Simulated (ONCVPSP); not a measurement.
**An ONCV potential for Lu, from input to tests**

Aim: build the potential from the settings below, then test how well it stands in for the atom: other configurations, scattering, ghost states and the plane-wave cutoff that it needs.

Method: ONCVPSP 4.0.1.1 (patched build), LDA (Perdew-Wang 92), scalar-relativistic.

## (1) Starting point

Typed settings, in words:

- element: lutetium (Lu, Z = 71)
- type: optimised norm-conserving Vanderbilt (ONCV)
- frozen core: [Kr] 4d10
- valence charge: 25
- reference configuration: 4f14 5s2 5p6 5d1 6s2
- partial waves: 5s+6s: rc 1.90 bohr, ncon 3, nbas 8, qcut 8.2 1/bohr, 3 projectors, debl 2.7 Ha; 5p: rc 2.00 bohr, ncon 5, nbas 8, qcut 7 1/bohr, 2 projectors, debl 1.8 Ha; 5d: rc 2.70 bohr, ncon 5, nbas 10, qcut 6.1 1/bohr, 2 projectors, debl 0.5 Ha; 4f: rc 1.05 bohr, ncon 4, nbas 8, qcut 17.9 1/bohr, local
- local potential: the f channel
- core correction: not asked for

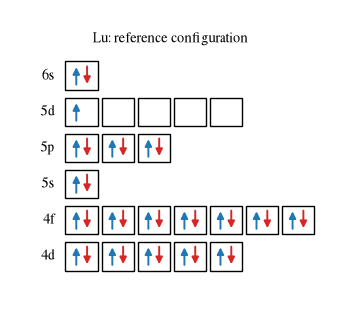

The outer shells as boxes. The arrows follow Hund's rule for the drawing; the calculation itself is spin-unpolarised.

## (2) Generation

Contents of Lu.dat:

```
# ATOM AND REFERENCE CONFIGURATION
# atsym  z   nc   nv     iexc    psfile
  Lu 71.00    9    5  -001012      upf
#
#   n    l    f
    1    0    2.00
    2    0    2.00
    2    1    6.00
    3    0    2.00
    3    1    6.00
    3    2   10.00
    4    0    2.00
    4    1    6.00
    4    2   10.00
    4    3   14.00
    5    0    2.00
    5    1    6.00
    5    2    1.00
    6    0    2.00
#
# PSEUDOPOTENTIAL AND OPTIMIZATION
# lmax
    3
#
#   l,   rc,      ep,       ncon, nbas, qcut
    0    1.90    0.00    3    8    8.20
    1    2.00    0.00    5    8    7.00
    2    2.70    0.00    5   10    6.10
    3    1.05    0.00    4    8   17.90
#
# LOCAL POTENTIAL
# lloc, lpopt,  rc(5),   dvloc0
    3    5    1.05    0.00
#
# VANDERBILT-KLEINMAN-BYLANDER PROJECTORs
# l, nproj, debl
    0    3    2.70
    1    2    1.80
    2    2    0.50
    3    0    1.20
#
# MODEL CORE CHARGE
# icmod, fcfact, rcfact
    0    0.00    0.00
#
# LOG DERIVATIVE ANALYSIS
# epsh1, epsh2, depsh
   -4.00    5.00    0.02
#
# OUTPUT GRID
# rlmax, drl
    6.00    0.01
#
# TEST CONFIGURATIONS
# ncnf
    4
# nvcnf
#   n    l    f
    5
    4    3   14.00
    5    0    2.00
    5    1    6.00
    5    2    1.00
    6    0    1.00
#
    5
    4    3   14.00
    5    0    2.00
    5    1    6.00
    5    2    1.00
    6    0    0.00
#
    5
    4    3   14.00
    5    0    2.00
    5    1    6.00
    5    2    0.00
    6    0    0.00
#
    5
    4    3   14.00
    5    0    1.00
    5    1    6.00
    5    2    1.00
    6    0    2.00
#
```

On the command line:

```console
oncvpsp.x < Lu.dat > Lu.out
```

The output, Lu.out (without the consistency checks and plot data):

```text
ONCVPSP  (Optimized Norm-Conservinng Vanderbilt PSeudopotential)
scalar-relativistic version 4.0.1.1, modified

#   n    l    f        energy (Ha)
    1    0    2.00    -2.3222440E+03
    2    0    2.00    -3.9534229E+02
    2    1    6.00    -3.4792501E+02
    3    0    2.00    -8.9572472E+01
    3    1    6.00    -7.5345648E+01
    3    2   10.00    -5.8237696E+01
    4    0    2.00    -1.7807211E+01
    4    1    6.00    -1.3136714E+01
    4    2   10.00    -7.0452160E+00
    4    3   14.00    -3.6053176E-01
    5    0    2.00    -2.2489255E+00
    5    1    6.00    -1.1681500E+00
    5    2    1.00    -7.0436066E-02
    6    0    2.00    -1.7645374E-01

Reference configufation results
  iterations    35
  all-electron total energy (Ha)   -1.45545224D+04

Begin loop to  construct optimized pseudo wave functions
and semi-local pseudopoentials for all angular momenta

   Wellstate for l =  0  n =  8
     eigenvalue =   2.5235
     asymptotic potential =   3.0235
     half-point radius =  4.0431

Calculating optimized projector #   1

 for l=   0

    Fraction of norm inside rc  0.951911
    Optimizing pswf for qcut=   8.20 a_B^-1,  ecut=  33.60 Ha
    Residual kinetic energy error=  1.53D-08 Ha

    Energy error per electron        Cutoff
         Ha          eV             Ha
         0.01000     0.27211       15.07
         0.00100     0.02721       19.73
         0.00010     0.00272       23.57
         0.00001     0.00027       26.73

Calculating optimized projector #   2

 for l=   0

    Fraction of norm inside rc  0.057676
    Optimizing pswf for qcut=   8.20 a_B^-1,  ecut=  33.60 Ha
    Residual kinetic energy error=  4.31D-09 Ha

    Energy error per electron        Cutoff
         Ha          eV             Ha
         0.01000     0.27211       10.74
         0.00100     0.02721       16.85
         0.00010     0.00272       21.41
         0.00001     0.00027       25.23

Calculating optimized projector #   3

 for l=   0

    Fraction of norm inside rc  0.108490
    Optimizing pswf for qcut=   8.20 a_B^-1,  ecut=  33.60 Ha
    Residual kinetic energy error=  5.56D-08 Ha

    Energy error per electron        Cutoff
         Ha          eV             Ha
         0.01000     0.27211       15.32
         0.00100     0.02721       20.54
         0.00010     0.00272       24.78
         0.00001     0.00027       28.20

   Wellstate for l =  1  n =  7
     eigenvalue =   0.6318
     asymptotic potential =   1.1318
     half-point radius =  6.0067

Calculating optimized projector #   1

 for l=   1

    Fraction of norm inside rc  0.886473
    Optimizing pswf for qcut=   7.00 a_B^-1,  ecut=  24.48 Ha
    Residual kinetic energy error=  1.14D-05 Ha

    Energy error per electron        Cutoff
         Ha          eV             Ha
         0.01000     0.27211        7.21
         0.00100     0.02721       16.63
         0.00010     0.00272       21.01
         0.00001     0.00027       25.99

Calculating optimized projector #   2

 for l=   1

    Fraction of norm inside rc  0.063028
    Optimizing pswf for qcut=   7.00 a_B^-1,  ecut=  24.48 Ha
    Residual kinetic energy error=  7.20D-06 Ha

    Energy error per electron        Cutoff
         Ha          eV             Ha
         0.01000     0.27211        5.94
         0.00100     0.02721       13.88
         0.00010     0.00272       19.95
         0.00001     0.00027       23.93

   Wellstate for l =  2  n =  6
     eigenvalue =   0.4296
     asymptotic potential =   0.9296
     half-point radius =  5.5043

Calculating optimized projector #   1

 for l=   2

    Fraction of norm inside rc  0.552196
    Optimizing pswf for qcut=   6.10 a_B^-1,  ecut=  18.60 Ha
    Residual kinetic energy error=  3.05D-08 Ha

    Energy error per electron        Cutoff
         Ha          eV             Ha
         0.01000     0.27211        7.40
         0.00100     0.02721       10.42
         0.00010     0.00272       12.83
         0.00001     0.00027       14.93

Calculating optimized projector #   2

 for l=   2

    Fraction of norm inside rc  0.225473
    Optimizing pswf for qcut=   6.10 a_B^-1,  ecut=  18.60 Ha
    Residual kinetic energy error=  8.22D-08 Ha

    Energy error per electron        Cutoff
         Ha          eV             Ha
         0.01000     0.27211        7.76
         0.00100     0.02721       10.78
         0.00010     0.00272       13.25
         0.00001     0.00027       15.43

Calculating optimized projector #   1

 for l=   3

    Fraction of norm inside rc  0.835087
    Optimizing pswf for qcut=  17.88 a_B^-1,  ecut= 159.88 Ha
    Residual kinetic energy error=  3.31D-06 Ha

    Energy error per electron        Cutoff
         Ha          eV             Ha
         0.01000     0.27211      114.14
         0.00100     0.02721      129.07
         0.00010     0.00272      141.50
         0.00001     0.00027      152.26

Construct Vanderbilt / Kleinmman-Bylander projectors

B matrix Hermiticity error, ll=   0
   1   2    2.1503E-04
   1   3    5.8879E-04
   2   3   -1.1875E-04

  Orthonormal projector coefficients  3.8323E+01  2.3818E+00  6.0134E-01

B matrix Hermiticity error, ll=   1
   1   2   -1.6446E-04

  Orthonormal projector coefficients  2.6467E+01  1.0413E+00

B matrix Hermiticity error, ll=   2
   1   2    3.0616E-05

  Orthonormal projector coefficients  2.1570E+01  9.9346E-01

Pseudoatom total energy -265.957444

Diagnostic tests using Vanderbilt-Kleinman-Bylander pseudopotentials
  1 or more projectors used as specified by nproj input data

   l    rcore       rmatch      e in        delta e   norm test  slope test

   0   1.9058527   1.9637186  -2.2489255   0.0000021   1.0001827   1.0001744
   0   1.9058527   1.9637186  -0.1764537   0.0000028   1.0000368   1.0000256
   0   1.9058527   1.9637186   2.5235463   0.0000489   1.0002967   1.0002967

   1   2.0112737   2.0723403  -1.1681500   0.0000000   1.0001224   1.0001281
   1   2.0112737   2.0723403   0.6318500   0.0000170   1.0002375   1.0002375

   2   2.7125029   2.7948603  -0.0704361  -0.0000002   1.0000325   1.0000285
   2   2.7125029   2.7948603   0.4295639  -0.0000012   1.0001287   1.0001287

   3   1.0541180   1.0861234  -0.3605318   0.0000071   1.0000054   0.9999908

 Testing for bound ghosts
   n   l    E NL Schr. Eq   E Basis Diag.   E Cutoff

       0                      -25.455997     96.60  WARNING - GHOST(-)
   1   0       -2.248923       -2.247301     96.60
   2   0       -0.176451       -0.133598     96.60

       1                       -8.664553     75.11  WARNING - GHOST(-)
   2   1       -1.168150       -1.165702     75.11

   3   2       -0.070436       -0.067518     75.26

 Testing for highly-localized positive-energy ghosts
       l    <radius>/rc     E Basis Diag.   E Cutoff

       0        0.849061       15.095899     96.60  WARNING - GHOST(+)

       2        0.625793        6.683988     75.26  WARNING - GHOST(+)

Test configuration 0

   n   l     f        eae           eps        diff
   1   0  2.0000-2322.24401022
   2   0  2.0000 -395.34228848
   2   1  6.0000 -347.92501309
   3   0  2.0000  -89.57247164
   3   1  6.0000  -75.34564769
   3   2 10.0000  -58.23769575
   4   0  2.0000  -17.80721084
   4   1  6.0000  -13.13671423
   4   2 10.0000   -7.04521596
   4   3 14.0000   -0.36053176   -0.36052464    7.12D-06
   5   0  2.0000   -2.24892546   -2.24892332    2.15D-06
   5   1  6.0000   -1.16815000   -1.16814995    4.83D-08
   5   2  1.0000   -0.07043607   -0.07043631   -2.40D-07
   6   0  2.0000   -0.17645374   -0.17645091    2.83D-06

    Total energies and differences
      AE_ref= -1.45545224D+04  AE_tst= -1.45545224D+04  dif=  0.00D+00
      PS_ref= -2.65957444D+02  PS_tst= -2.65957444D+02  dif=  2.84D-13
      PSP excitation error= -2.84D-13

Test configuration 1

   n   l     f        eae           eps        diff
   1   0  2.0000-2322.49614261
   2   0  2.0000 -395.59307610
   2   1  6.0000 -348.17588186
   3   0  2.0000  -89.82281285
   3   1  6.0000  -75.59599748
   3   2 10.0000  -58.48803200
   4   0  2.0000  -18.05772098
   4   1  6.0000  -13.38727143
   4   2 10.0000   -7.29579074
   4   3 14.0000   -0.61103807   -0.61167117   -6.33D-04
   5   0  2.0000   -2.49978244   -2.49981294   -3.05D-05
   5   1  6.0000   -1.41861509   -1.41858166    3.34D-05
   5   2  1.0000   -0.29946082   -0.29942516    3.57D-05
   6   0  1.0000   -0.38539707   -0.38539581    1.25D-06

    Total energies and differences
      AE_ref= -1.45545224D+04  AE_tst= -1.45542440D+04  dif=  2.78D-01
      PS_ref= -2.65957444D+02  PS_tst= -2.65678989D+02  dif=  2.78D-01
      PSP excitation error= -7.26D-05

Test configuration 2

   n   l     f        eae           eps        diff
   1   0  2.0000-2322.79349022
   2   0  2.0000 -395.88840786
   2   1  6.0000 -348.47135001
   3   0  2.0000  -90.11703373
   3   1  6.0000  -75.89023649
   3   2 10.0000  -58.78231465
   4   0  2.0000  -18.35232717
   4   1  6.0000  -13.68200396
   4   2 10.0000   -7.59062942
   4   3 14.0000   -0.90571915   -0.90715373   -1.43D-03
   5   0  2.0000   -2.79517797   -2.79518693   -8.96D-06
   5   1  6.0000   -1.71226455   -1.71216931    9.52D-05
   5   2  1.0000   -0.56362515   -0.56353089    9.43D-05

    Total energies and differences
      AE_ref= -1.45545224D+04  AE_tst= -1.45537455D+04  dif=  7.77D-01
      PS_ref= -2.65957444D+02  PS_tst= -2.65180304D+02  dif=  7.77D-01
      PSP excitation error= -2.27D-04

Test configuration 3

psatom: WARNING lschvkbb convergence error n,l,iter=   3   2   3
ea(ii),et,emin,emax -7.043631E-02 -7.747994E-02 -7.747994E-02 -7.747994E-02
run_config: WARNING for fully non-local PS atom, stg. 1
 WARNING no output for configuration 4

Test configuration 4

   n   l     f        eae           eps        diff
   1   0  2.0000-2322.76553011
   2   0  2.0000 -395.84534722
   2   1  6.0000 -348.42961040
   3   0  2.0000  -90.06002229
   3   1  6.0000  -75.83346290
   3   2 10.0000  -58.72659998
   4   0  2.0000  -18.30162817
   4   1  6.0000  -13.63285789
   4   2 10.0000   -7.54250892
   4   3 14.0000   -0.84945409   -0.85613421   -6.68D-03
   5   0  1.0000   -2.71630036   -2.71714890   -8.49D-04
   5   1  6.0000   -1.60855237   -1.60911872   -5.66D-04
   5   2  1.0000   -0.40516789   -0.40450629    6.62D-04
   6   0  2.0000   -0.43818494   -0.43820830   -2.34D-05

    Total energies and differences
      AE_ref= -1.45545224D+04  AE_tst= -1.45520499D+04  dif=  2.47D+00
      PS_ref= -2.65957444D+02  PS_tst= -2.63482738D+02  dif=  2.47D+00
      PSP excitation error= -2.19D-03
```

Wall time 4.1 s (1 thread of Intel Xeon 6975P-C, shared host).

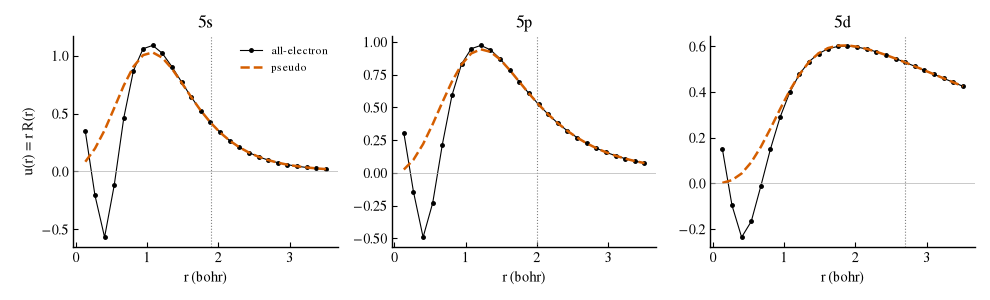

Bound waves of the atom and their pseudo partners (5s, 5p, 5d), with the matching radii dotted. The curves join 26 sampled radii, too few to resolve the innermost nodes.

## (3) The configuration tests of the same run

1 test gave no usable energy difference (4f14 5s2 5p6 5d0 6s0).

Energies count from the reference configuration 4f14 5s2 5p6 5d1 6s2; the error is all-electron less pseudo.

```tsv
valence configuration	charge	ΔE all-electron (eV)	error AE − PS (meV)
4f14 5s2 5p6 5d1 6s1	+1	7.575	-2.0
4f14 5s2 5p6 5d1 6s0	+2	21.141	-6.2
4f14 5s1 5p6 5d1 6s2	+1	67.281	-60
```

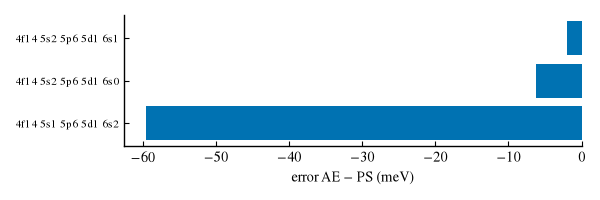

Error of the potential in each test configuration.

## (4) Logarithmic derivatives

Taken from the files of the generation run. The phase is arctan(r·R′/R) of the radial function R, unwrapped, with energies in Ha. A pole is an energy at which the radial function vanishes at the test radius. The pseudo phase is shifted by a multiple of π to meet the all-electron one at the reference energy. Levels narrower than the energy grid can be missing from the poles. The last column is the largest difference on the grid between −0.5 and +0.5 Ha.

| channel | radius (bohr) | reference (Ha) | poles AE | poles PS | window around the reference with phases within 0.05 rad (Ha) | largest difference near zero (rad) |
| --- | --- | --- | --- | --- | --- | --- |
| s | 1.93 | -0.18 | -1.94 | -1.94 | the whole range | 0.000 |
| p | 2.04 | -1.17 | -0.71 | -0.71 | the whole range | 0.000 |
| d | 2.75 | -0.07 | 0.34, 3.31 | 0.34, 3.31 | the whole range | 0.000 |
| f | 1.07 | -0.36 | 0.70 | 0.83 | -1.1 to 1.4 | 0.014 |

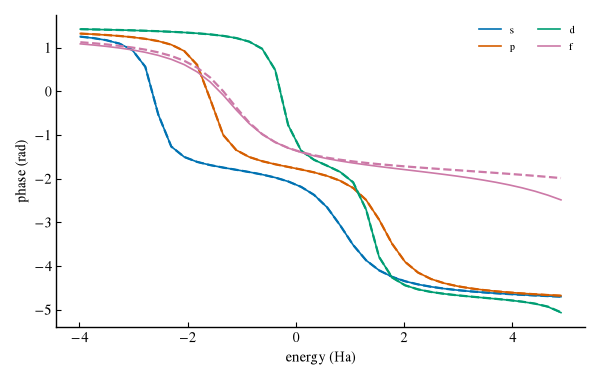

Phases by channel: all-electron solid, pseudo dashed.

## (5) Convergence and ghost test

Read off the output, the cutoffs (Ha) at which the residual kinetic energy of the hardest occupied pseudo-wave falls to 1 and 0.1 mHa per electron: 129 Ha and 142 Ha.

The program's own ghost test: GHOST(-) flagged for s at -692.7 eV, p at -235.8 eV; GHOST(+) flagged for s at 410.8 eV, d at 181.9 eV.

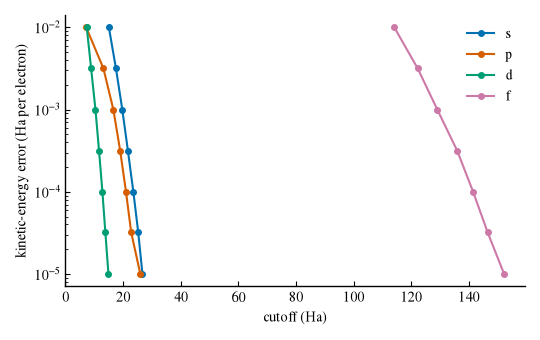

Convergence profile of the first projector's wave in each channel.

## (6) Outcome

| quantity | value |
| --- | --- |
| cutoffs for 1 and 0.1 mHa per electron, occupied waves | 129 Ha and 142 Ha |
| bound ghosts | s at -692.69 eV, p at -235.77 eV |
| GHOST(+) flags | s at 411 eV, d at 182 eV |
| largest test error (AE − PS) | -60 meV, for 4f14 5s1 5p6 5d1 6s2 (1 test unsolved) |
| largest phase difference near zero energy, channels read | 0.014 rad |

A bound ghost (s, p) makes it unfit for use: electrons can fall into a state that the atom doesn't have. By total energies transferability is fair where solved: the largest error is 60 meV on 67.3 eV, for 4f14 5s1 5p6 5d1 6s2. That test lies far up in energy; among those under 40 eV, nearer to bonding, the largest error is 6.2 meV. Of the tests 1 gave no usable energy difference, which is a warning in itself. By its cutoff, 129 Ha for the looser tolerance, it is very hard. At the looser tolerance the 4f wave is the slowest; 5s needs 20 Ha. Near zero energy the phases of the channels with partial waves agree within 0.014 rad. The program also flags highly localised states, GHOST(+) (s, d). All of this concerns the isolated atom, not yet a solid.
